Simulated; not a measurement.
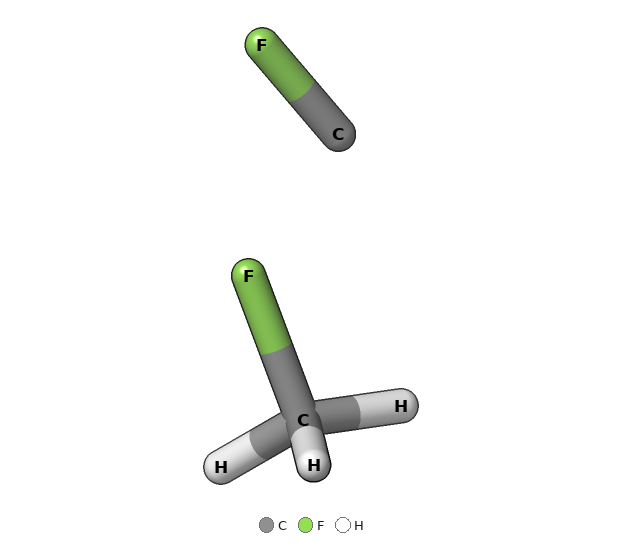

The species has charge +1 and is a spin singlet. The computed structure is the end point of a PBE0-D4/def2-TZVP optimisation. No frequency run is at hand to confirm it as a minimum. Method: RKS PBE0-D4/def2-TZVPP.

**Give the HOMO energy (Kohn–Sham orbital) at this level.**

−16.88 eV.

**What is the dispersion correction?**

−4.8 kJ/mol.

**What is the LUMO energy (Kohn–Sham orbital)?**

−9.87 eV.

The PBE0-D4/def2-TZVPP run behind this (7 atoms in its input) took 1.9 s (wall time) on 2 threads of Arm Neoverse V1. The host was shared, and the program was a development build.
